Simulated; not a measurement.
# Molecular dynamics, with input and output: SiHF3 (part 1 of 5)

The run: molecular dynamics of SiHF3. Method and program: RKS PBE0/def2-SVP.

It belongs to a series of runs on one base structure; here: dynamics from the highest image of the converged band.

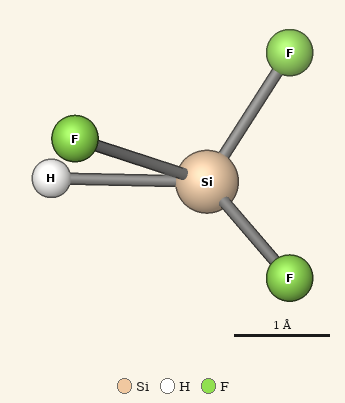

Fig. 1: The structure as given in the input (ball-and-stick view, seen at a tilt). Bond lengths as drawn: F–Si 1.61 to 1.88 Å and H–Si 1.64 Å.

## Results in brief

- outcome: finished
- mean temperature over the second half: 4185 K
- trajectory: 200 steps, 100 fs
- ensemble: nve
- temperature in the input: 100.0 K
- time step: 0.5 fs
- potential energy (last step): −16027.7044 eV
- mean-field energy (last step): −16027.7044 eV
- largest force (length of the vector) (last step): 4.317 eV/Å
- hardware: 1 thread of Arm Neoverse V1, 24 GiB of memory available, shared host
- wall time: 5.5 min
- peak memory: 0.11 GiB

## Notes

So short a trajectory is not equilibrated.

## The input
```yaml
crystal:
  periodic: [false, false, false]
  atoms:
    - { symbol: Si, position_ang: [-0.281392, -1.0e-06, 0.325744] }
    - { symbol: H, position_ang: [0.988073, 1.0e-06, 1.365611] }
    - { symbol: F, position_ang: [1.599883, -1.0e-06, 0.338638] }
    - { symbol: F, position_ang: [-0.592934, 1.270854, -0.618445] }
    - { symbol: F, position_ang: [-0.592931, -1.270853, -0.618446] }
basis:
  gaussian: { orbitals: def2-SVP }
hamiltonian:
  xc: pbe0
md:
  timestep: 0.5
  n_steps: 200
  ensemble: nve
  temperature: 100.0
  initial_velocities: maxwell_boltzmann
  seed: 10719
```

Run as:
```bash
dft run input.yaml --threads 1 --pin off --max-ram 2048MiB --backend cpu --events-out ev --progress --plain --runs-dir out
```

## What the program printed
```
Engine: dft, aarch64-unknown-linux-gnu
Functional definition: PBE0
  parameter a = 0.25
  parameter kappa = 0.804
  parameter beta = 0.06672455060314922
  exchange = (1 - a)*pbe_x(kappa = kappa, mu = beta*pi^2/3) + a*exact_x
  correlation = pbe_c(beta = beta)
644 factors; integrals over basis functions are off by at most 3.9e-4 eV
mean field evaluation 1: about -16022.5089 eV, gradient 4.5e1 eV
mean field evaluation 2: about -16017.3108 eV, gradient 7.4e1 eV
mean field evaluation 4: about -16025.6896 eV, gradient 2.5e0 eV
mean field evaluation 8: about -16025.7102 eV, gradient 3.3e-2 eV
mean field -16025.71025198 eV, -588.9339891439 hartree, gradient 4.0e-5 eV, S^2 0.000000; 0 other end points of the search recorded, 0 dependent functions left out
the calculation of the forces begins
reference -16025.71027121 eV, -588.9339898506 hartree; 21, 21 occupied and 44, 44 virtual orbitals, 644 factors
md step     0: t =     0.00 fs  T =   100.0 K  F+E_penalty+E_count = -16025.71025198 eV  E_kin = 0.038778 eV  conserved = -16025.67147398 eV  (25 SCF iters)
these checks for a lower state are left out or cut short: starts, cluster_reference, orbital_swaps, neighbouring_geometries, increment
644 factors; integrals over basis functions are off by at most 3.9e-4 eV
mean field evaluation 16: about -16025.6998 eV, gradient 3.7e-1 eV
mean field -16025.70991053 eV, -588.9339765957 hartree, gradient 2.1e-5 eV, S^2 0.000000; 0 other end points of the search recorded, 0 dependent functions left out
the calculation of the forces begins
reference -16025.70992978 eV, -588.9339773030 hartree; 21, 21 occupied and 44, 44 virtual orbitals, 644 factors
md step     1: t =     0.50 fs  T =    99.1 K  F+E_penalty+E_count = -16025.70991053 eV  E_kin = 0.038438 eV  conserved = -16025.67147282 eV  (24 SCF iters)
[... from here on the SCF iterations and repeated set-up lines of each step are left out, up to the last step ...]
md step     2: t =     1.00 fs  T =    95.8 K  F+E_penalty+E_count = -16025.70862943 eV  E_kin = 0.037164 eV  conserved = -16025.67146539 eV  (24 SCF iters)
md step     3: t =     1.50 fs  T =    90.5 K  F+E_penalty+E_count = -16025.70652793 eV  E_kin = 0.035075 eV  conserved = -16025.67145252 eV  (24 SCF iters)
md step     4: t =     2.00 fs  T =    83.5 K  F+E_penalty+E_count = -16025.70381229 eV  E_kin = 0.032377 eV  conserved = -16025.67143557 eV  (24 SCF iters)
md step     5: t =     2.50 fs  T =    75.7 K  F+E_penalty+E_count = -16025.70075236 eV  E_kin = 0.029336 eV  conserved = -16025.67141673 eV  (24 SCF iters)
md step     6: t =     3.00 fs  T =    67.7 K  F+E_penalty+E_count = -16025.69764723 eV  E_kin = 0.026249 eV  conserved = -16025.67139852 eV  (23 SCF iters)
md step     7: t =     3.50 fs  T =    60.3 K  F+E_penalty+E_count = -16025.69478524 eV  E_kin = 0.023402 eV  conserved = -16025.67138346 eV  (24 SCF iters)
md step     8: t =     4.00 fs  T =    54.2 K  F+E_penalty+E_count = -16025.69240466 eV  E_kin = 0.021031 eV  conserved = -16025.67137360 eV  (23 SCF iters)
md step     9: t =     4.50 fs  T =    49.7 K  F+E_penalty+E_count = -16025.69066188 eV  E_kin = 0.019292 eV  conserved = -16025.67137011 eV  (23 SCF iters)
md step    10: t =     5.00 fs  T =    47.0 K  F+E_penalty+E_count = -16025.68961273 eV  E_kin = 0.018240 eV  conserved = -16025.67137312 eV  (24 SCF iters)
md step    11: t =     5.50 fs  T =    46.0 K  F+E_penalty+E_count = -16025.68921057 eV  E_kin = 0.017829 eV  conserved = -16025.67138166 eV  (23 SCF iters)
md step    12: t =     6.00 fs  T =    46.2 K  F+E_penalty+E_count = -16025.68932115 eV  E_kin = 0.017927 eV  conserved = -16025.67139389 eV  (24 SCF iters)
md step    13: t =     6.50 fs  T =    47.3 K  F+E_penalty+E_count = -16025.68975153 eV  E_kin = 0.018344 eV  conserved = -16025.67140741 eV  (23 SCF iters)
md step    14: t =     7.00 fs  T =    48.7 K  F+E_penalty+E_count = -16025.69028737 eV  E_kin = 0.018868 eV  conserved = -16025.67141972 eV  (23 SCF iters)
md step    15: t =     7.50 fs  T =    49.8 K  F+E_penalty+E_count = -16025.69073218 eV  E_kin = 0.019304 eV  conserved = -16025.67142864 eV  (24 SCF iters)
md step    16: t =     8.00 fs  T =    50.3 K  F+E_penalty+E_count = -16025.69094196 eV  E_kin = 0.019509 eV  conserved = -16025.67143270 eV  (24 SCF iters)
md step    17: t =     8.50 fs  T =    50.1 K  F+E_penalty+E_count = -16025.69084992 eV  E_kin = 0.019419 eV  conserved = -16025.67143097 eV  (24 SCF iters)
md step    18: t =     9.00 fs  T =    49.1 K  F+E_penalty+E_count = -16025.69047972 eV  E_kin = 0.019056 eV  conserved = -16025.67142341 eV  (24 SCF iters)
md step    19: t =     9.50 fs  T =    47.8 K  F+E_penalty+E_count = -16025.68994597 eV  E_kin = 0.018535 eV  conserved = -16025.67141080 eV  (23 SCF iters)
md step    20: t =    10.00 fs  T =    46.5 K  F+E_penalty+E_count = -16025.68944376 eV  E_kin = 0.018049 eV  conserved = -16025.67139428 eV  (23 SCF iters)
md step    21: t =    10.50 fs  T =    46.0 K  F+E_penalty+E_count = -16025.68923118 eV  E_kin = 0.017856 eV  conserved = -16025.67137520 eV  (26 SCF iters)
md step    22: t =    11.00 fs  T =    47.1 K  F+E_penalty+E_count = -16025.68960797 eV  E_kin = 0.018253 eV  conserved = -16025.67135491 eV  (24 SCF iters)
md step    23: t =    11.50 fs  T =    50.4 K  F+E_penalty+E_count = -16025.69089446 eV  E_kin = 0.019560 eV  conserved = -16025.67133452 eV  (24 SCF iters)
md step    24: t =    12.00 fs  T =    57.0 K  F+E_penalty+E_count = -16025.69341411 eV  E_kin = 0.022099 eV  conserved = -16025.67131473 eV  (24 SCF iters)
md step    25: t =    12.50 fs  T =    67.5 K  F+E_penalty+E_count = -16025.69748219 eV  E_kin = 0.026186 eV  conserved = -16025.67129574 eV  (29 SCF iters)
md step    26: t =    13.00 fs  T =    82.8 K  F+E_penalty+E_count = -16025.70340273 eV  E_kin = 0.032126 eV  conserved = -16025.67127716 eV  (29 SCF iters)
md step    27: t =    13.50 fs  T =   103.7 K  F+E_penalty+E_count = -16025.71147499 eV  E_kin = 0.040217 eV  conserved = -16025.67125797 eV  (29 SCF iters)
md step    28: t =    14.00 fs  T =   130.9 K  F+E_penalty+E_count = -16025.72201001 eV  E_kin = 0.050773 eV  conserved = -16025.67123654 eV  (29 SCF iters)
md step    29: t =    14.50 fs  T =   165.4 K  F+E_penalty+E_count = -16025.73535748 eV  E_kin = 0.064147 eV  conserved = -16025.67121059 eV  (29 SCF iters)
md step    30: t =    15.00 fs  T =   208.3 K  F+E_penalty+E_count = -16025.75194281 eV  E_kin = 0.080765 eV  conserved = -16025.67117754 eV  (29 SCF iters)
md step    31: t =    15.50 fs  T =   260.9 K  F+E_penalty+E_count = -16025.77231198 eV  E_kin = 0.101178 eV  conserved = -16025.67113413 eV  (28 SCF iters)
md step    32: t =    16.00 fs  T =   325.2 K  F+E_penalty+E_count = -16025.79718429 eV  E_kin = 0.126107 eV  conserved = -16025.67107742 eV  (28 SCF iters)
md step    33: t =    16.50 fs  T =   403.6 K  F+E_penalty+E_count = -16025.82750629 eV  E_kin = 0.156502 eV  conserved = -16025.67100432 eV  (29 SCF iters)
md step    34: t =    17.00 fs  T =   499.2 K  F+E_penalty+E_count = -16025.86450455 eV  E_kin = 0.193592 eV  conserved = -16025.67091266 eV  (29 SCF iters)
md step    35: t =    17.50 fs  T =   616.1 K  F+E_penalty+E_count = -16025.90972695 eV  E_kin = 0.238925 eV  conserved = -16025.67080151 eV  (29 SCF iters)
md step    36: t =    18.00 fs  T =   759.2 K  F+E_penalty+E_count = -16025.96506356 eV  E_kin = 0.294391 eV  conserved = -16025.67067253 eV  (31 SCF iters)
md step    37: t =    18.50 fs  T =   934.0 K  F+E_penalty+E_count = -16026.03273198 eV  E_kin = 0.362201 eV  conserved = -16025.67053060 eV  (30 SCF iters)
md step    38: t =    19.00 fs  T =  1147.1 K  F+E_penalty+E_count = -16026.11521122 eV  E_kin = 0.444827 eV  conserved = -16025.67038468 eV  (30 SCF iters)
md step    39: t =    19.50 fs  T =  1405.1 K  F+E_penalty+E_count = -16026.21510429 eV  E_kin = 0.544854 eV  conserved = -16025.67025028 eV  (29 SCF iters)
md step    40: t =    20.00 fs  T =  1714.2 K  F+E_penalty+E_count = -16026.33490432 eV  E_kin = 0.664751 eV  conserved = -16025.67015333 eV  (26 SCF iters)
md step    41: t =    20.50 fs  T =  2079.8 K  F+E_penalty+E_count = -16026.47663138 eV  E_kin = 0.806504 eV  conserved = -16025.67012697 eV  (29 SCF iters)
md step    42: t =    21.00 fs  T =  2504.3 K  F+E_penalty+E_count = -16026.64134730 eV  E_kin = 0.971134 eV  conserved = -16025.67021281 eV  (29 SCF iters)
md step    43: t =    21.50 fs  T =  2986.5 K  F+E_penalty+E_count = -16026.82856974 eV  E_kin = 1.158115 eV  conserved = -16025.67045503 eV  (29 SCF iters)
md step    44: t =    22.00 fs  T =  3519.5 K  F+E_penalty+E_count = -16027.03568117 eV  E_kin = 1.364796 eV  conserved = -16025.67088488 eV  (28 SCF iters)
md step    45: t =    22.50 fs  T =  4090.0 K  F+E_penalty+E_count = -16027.25752704 eV  E_kin = 1.586020 eV  conserved = -16025.67150666 eV  (28 SCF iters)
md step    46: t =    23.00 fs  T =  4678.3 K  F+E_penalty+E_count = -16027.48641462 eV  E_kin = 1.814134 eV  conserved = -16025.67228041 eV  (28 SCF iters)
md step    47: t =    23.50 fs  T =  5259.6 K  F+E_penalty+E_count = -16027.71269479 eV  E_kin = 2.039571 eV  conserved = -16025.67312411 eV  (27 SCF iters)
md step    48: t =    24.00 fs  T =  5807.4 K  F+E_penalty+E_count = -16027.92590432 eV  E_kin = 2.251977 eV  conserved = -16025.67392724 eV  (27 SCF iters)
md step    49: t =    24.50 fs  T =  6296.5 K  F+E_penalty+E_count = -16028.11622809 eV  E_kin = 2.441640 eV  conserved = -16025.67458774 eV  (28 SCF iters)
md step    50: t =    25.00 fs  T =  6706.9 K  F+E_penalty+E_count = -16028.27584657 eV  E_kin = 2.600809 eV  conserved = -16025.67503747 eV  (27 SCF iters)
md step    51: t =    25.50 fs  T =  7026.0 K  F+E_penalty+E_count = -16028.39980178 eV  E_kin = 2.724543 eV  conserved = -16025.67525886 eV  (28 SCF iters)
md step    52: t =    26.00 fs  T =  7248.7 K  F+E_penalty+E_count = -16028.48618733 eV  E_kin = 2.810911 eV  conserved = -16025.67527630 eV  (27 SCF iters)
md step    53: t =    26.50 fs  T =  7376.9 K  F+E_penalty+E_count = -16028.53576801 eV  E_kin = 2.860627 eV  conserved = -16025.67514126 eV  (27 SCF iters)
md step    54: t =    27.00 fs  T =  7417.5 K  F+E_penalty+E_count = -16028.55126300 eV  E_kin = 2.876353 eV  conserved = -16025.67491031 eV  (27 SCF iters)
md step    55: t =    27.50 fs  T =  7380.3 K  F+E_penalty+E_count = -16028.53655390 eV  E_kin = 2.861919 eV  conserved = -16025.67463500 eV  (27 SCF iters)
md step    56: t =    28.00 fs  T =  7276.4 K  F+E_penalty+E_count = -16028.49599491 eV  E_kin = 2.821641 eV  conserved = -16025.67435376 eV  (27 SCF iters)
md step    57: t =    28.50 fs  T =  7117.0 K  F+E_penalty+E_count = -16028.43391802 eV  E_kin = 2.759829 eV  conserved = -16025.67408856 eV  (27 SCF iters)
md step    58: t =    29.00 fs  T =  6912.4 K  F+E_penalty+E_count = -16028.35435023 eV  E_kin = 2.680501 eV  conserved = -16025.67384952 eV  (27 SCF iters)
md step    59: t =    29.50 fs  T =  6672.0 K  F+E_penalty+E_count = -16028.26090386 eV  E_kin = 2.587268 eV  conserved = -16025.67363545 eV  (24 SCF iters)
md step    60: t =    30.00 fs  T =  6404.1 K  F+E_penalty+E_count = -16028.15680733 eV  E_kin = 2.483366 eV  conserved = -16025.67344172 eV  (27 SCF iters)
md step    61: t =    30.50 fs  T =  6116.2 K  F+E_penalty+E_count = -16028.04501296 eV  E_kin = 2.371753 eV  conserved = -16025.67325971 eV  (27 SCF iters)
md step    62: t =    31.00 fs  T =  5815.8 K  F+E_penalty+E_count = -16027.92834481 eV  E_kin = 2.255266 eV  conserved = -16025.67307915 eV  (27 SCF iters)
md step    63: t =    31.50 fs  T =  5510.2 K  F+E_penalty+E_count = -16027.80964528 eV  E_kin = 2.136753 eV  conserved = -16025.67289271 eV  (27 SCF iters)
md step    64: t =    32.00 fs  T =  5207.0 K  F+E_penalty+E_count = -16027.69188280 eV  E_kin = 2.019186 eV  conserved = -16025.67269714 eV  (23 SCF iters)
md step    65: t =    32.50 fs  T =  4914.4 K  F+E_penalty+E_count = -16027.57819668 eV  E_kin = 1.905702 eV  conserved = -16025.67249427 eV  (23 SCF iters)
md step    66: t =    33.00 fs  T =  4640.7 K  F+E_penalty+E_count = -16027.47185479 eV  E_kin = 1.799561 eV  conserved = -16025.67229360 eV  (27 SCF iters)
md step    67: t =    33.50 fs  T =  4394.2 K  F+E_penalty+E_count = -16027.37609679 eV  E_kin = 1.703982 eV  conserved = -16025.67211434 eV  (27 SCF iters)
md step    68: t =    34.00 fs  T =  4182.4 K  F+E_penalty+E_count = -16027.29384323 eV  E_kin = 1.621860 eV  conserved = -16025.67198294 eV  (28 SCF iters)
md step    69: t =    34.50 fs  T =  4010.9 K  F+E_penalty+E_count = -16027.22727955 eV  E_kin = 1.555345 eV  conserved = -16025.67193464 eV  (27 SCF iters)
md step    70: t =    35.00 fs  T =  3881.9 K  F+E_penalty+E_count = -16027.17732809 eV  E_kin = 1.505319 eV  conserved = -16025.67200937 eV  (26 SCF iters)
md step    71: t =    35.50 fs  T =  3792.9 K  F+E_penalty+E_count = -16027.14306163 eV  E_kin = 1.470815 eV  conserved = -16025.67224618 eV  (26 SCF iters)
md step    72: t =    36.00 fs  T =  3735.3 K  F+E_penalty+E_count = -16027.12114288 eV  E_kin = 1.448466 eV  conserved = -16025.67267673 eV  (27 SCF iters)
md step    73: t =    36.50 fs  T =  3693.0 K  F+E_penalty+E_count = -16027.10540173 eV  E_kin = 1.432087 eV  conserved = -16025.67331520 eV  (28 SCF iters)
md step    74: t =    37.00 fs  T =  3642.7 K  F+E_penalty+E_count = -16027.08671344 eV  E_kin = 1.412573 eV  conserved = -16025.67414052 eV  (27 SCF iters)
md step    75: t =    37.50 fs  T =  3554.5 K  F+E_penalty+E_count = -16027.05345066 eV  E_kin = 1.378377 eV  conserved = -16025.67507328 eV  (28 SCF iters)
md step    76: t =    38.00 fs  T =  3396.2 K  F+E_penalty+E_count = -16026.99289740 eV  E_kin = 1.316963 eV  conserved = -16025.67593488 eV  (23 SCF iters)
md step    77: t =    38.50 fs  T =  3140.4 K  F+E_penalty+E_count = -16026.89418659 eV  E_kin = 1.217777 eV  conserved = -16025.67640967 eV  (23 SCF iters)
md step    78: t =    39.00 fs  T =  2777.6 K  F+E_penalty+E_count = -16026.75317673 eV  E_kin = 1.077095 eV  conserved = -16025.67608135 eV  (24 SCF iters)
md step    79: t =    39.50 fs  T =  2331.2 K  F+E_penalty+E_count = -16026.57859454 eV  E_kin = 0.903992 eV  conserved = -16025.67460277 eV  (23 SCF iters)
md step    80: t =    40.00 fs  T =  1868.8 K  F+E_penalty+E_count = -16026.39669820 eV  E_kin = 0.724673 eV  conserved = -16025.67202526 eV  (23 SCF iters)
md step    81: t =    40.50 fs  T =  1497.0 K  F+E_penalty+E_count = -16026.24960611 eV  E_kin = 0.580513 eV  conserved = -16025.66909349 eV  (23 SCF iters)
md step    82: t =    41.00 fs  T =  1331.3 K  F+E_penalty+E_count = -16026.18335995 eV  E_kin = 0.516244 eV  conserved = -16025.66711570 eV  (24 SCF iters)
md step    83: t =    41.50 fs  T =  1447.1 K  F+E_penalty+E_count = -16026.22831810 eV  E_kin = 0.561141 eV  conserved = -16025.66717683 eV  (23 SCF iters)
md step    84: t =    42.00 fs  T =  1841.3 K  F+E_penalty+E_count = -16026.38330514 eV  E_kin = 0.714016 eV  conserved = -16025.66928955 eV  (27 SCF iters)
md step    85: t =    42.50 fs  T =  2431.9 K  F+E_penalty+E_count = -16026.61543274 eV  E_kin = 0.943051 eV  conserved = -16025.67238202 eV  (27 SCF iters)
md step    86: t =    43.00 fs  T =  3096.2 K  F+E_penalty+E_count = -16026.87577013 eV  E_kin = 1.200630 eV  conserved = -16025.67514009 eV  (24 SCF iters)
md step    87: t =    43.50 fs  T =  3719.3 K  F+E_penalty+E_count = -16027.11906486 eV  E_kin = 1.442275 eV  conserved = -16025.67678960 eV  (24 SCF iters)
md step    88: t =    44.00 fs  T =  4225.9 K  F+E_penalty+E_count = -16027.31597207 eV  E_kin = 1.638707 eV  conserved = -16025.67726533 eV  (27 SCF iters)
md step    89: t =    44.50 fs  T =  4585.1 K  F+E_penalty+E_count = -16027.45491407 eV  E_kin = 1.778002 eV  conserved = -16025.67691185 eV  (27 SCF iters)
md step    90: t =    45.00 fs  T =  4800.1 K  F+E_penalty+E_count = -16027.53752796 eV  E_kin = 1.861389 eV  conserved = -16025.67613930 eV  (27 SCF iters)
md step    91: t =    45.50 fs  T =  4893.1 K  F+E_penalty+E_count = -16027.57268411 eV  E_kin = 1.897433 eV  conserved = -16025.67525078 eV  (28 SCF iters)
md step    92: t =    46.00 fs  T =  4893.1 K  F+E_penalty+E_count = -16027.57184554 eV  E_kin = 1.897435 eV  conserved = -16025.67441074 eV  (27 SCF iters)
md step    93: t =    46.50 fs  T =  4829.2 K  F+E_penalty+E_count = -16027.54636749 eV  E_kin = 1.872677 eV  conserved = -16025.67369034 eV  (28 SCF iters)
md step    94: t =    47.00 fs  T =  4727.2 K  F+E_penalty+E_count = -16027.50623948 eV  E_kin = 1.833133 eV  conserved = -16025.67310662 eV  (28 SCF iters)
md step    95: t =    47.50 fs  T =  4608.4 K  F+E_penalty+E_count = -16027.45969160 eV  E_kin = 1.787042 eV  conserved = -16025.67264956 eV  (28 SCF iters)
md step    96: t =    48.00 fs  T =  4489.5 K  F+E_penalty+E_count = -16027.41324217 eV  E_kin = 1.740941 eV  conserved = -16025.67230094 eV  (28 SCF iters)
md step    97: t =    48.50 fs  T =  4383.6 K  F+E_penalty+E_count = -16027.37191829 eV  E_kin = 1.699878 eV  conserved = -16025.67204012 eV  (24 SCF iters)
md step    98: t =    49.00 fs  T =  4300.6 K  F+E_penalty+E_count = -16027.33952604 eV  E_kin = 1.667677 eV  conserved = -16025.67184859 eV  (28 SCF iters)
md step    99: t =    49.50 fs  T =  4247.7 K  F+E_penalty+E_count = -16027.31890178 eV  E_kin = 1.647191 eV  conserved = -16025.67171120 eV  (27 SCF iters)
md step   100: t =    50.00 fs  T =  4230.5 K  F+E_penalty+E_count = -16027.31212020 eV  E_kin = 1.640503 eV  conserved = -16025.67161762 eV  (28 SCF iters)
md step   101: t =    50.50 fs  T =  4252.6 K  F+E_penalty+E_count = -16027.32064668 eV  E_kin = 1.649086 eV  conserved = -16025.67156047 eV  (28 SCF iters)
md step   102: t =    51.00 fs  T =  4316.6 K  F+E_penalty+E_count = -16027.34543732 eV  E_kin = 1.673901 eV  conserved = -16025.67153676 eV  (28 SCF iters)
md step   103: t =    51.50 fs  T =  4423.7 K  F+E_penalty+E_count = -16027.38698121 eV  E_kin = 1.715434 eV  conserved = -16025.67154705 eV  (28 SCF iters)
md step   104: t =    52.00 fs  T =  4574.0 K  F+E_penalty+E_count = -16027.44528764 eV  E_kin = 1.773692 eV  conserved = -16025.67159606 eV  (28 SCF iters)
md step   105: t =    52.50 fs  T =  4765.9 K  F+E_penalty+E_count = -16027.51981343 eV  E_kin = 1.848121 eV  conserved = -16025.67169247 eV  (28 SCF iters)
md step   106: t =    53.00 fs  T =  4996.3 K  F+E_penalty+E_count = -16027.60932942 eV  E_kin = 1.937480 eV  conserved = -16025.67184973 eV  (28 SCF iters)
md step   107: t =    53.50 fs  T =  5259.8 K  F+E_penalty+E_count = -16027.71171784 eV  E_kin = 2.039632 eV  conserved = -16025.67208555 eV  (28 SCF iters)
md step   108: t =    54.00 fs  T =  5547.7 K  F+E_penalty+E_count = -16027.82370163 eV  E_kin = 2.151279 eV  conserved = -16025.67242254 eV  (28 SCF iters)
md step   109: t =    54.50 fs  T =  5847.7 K  F+E_penalty+E_count = -16027.94050915 eV  E_kin = 2.267624 eV  conserved = -16025.67288472 eV  (28 SCF iters)
md step   110: t =    55.00 fs  T =  6142.7 K  F+E_penalty+E_count = -16028.05551334 eV  E_kin = 2.382021 eV  conserved = -16025.67349240 eV  (28 SCF iters)
md step   111: t =    55.50 fs  T =  6410.0 K  F+E_penalty+E_count = -16028.15993033 eV  E_kin = 2.485680 eV  conserved = -16025.67424995 eV  (27 SCF iters)
md step   112: t =    56.00 fs  T =  6621.4 K  F+E_penalty+E_count = -16028.24275636 eV  E_kin = 2.567634 eV  conserved = -16025.67512281 eV  (28 SCF iters)
```
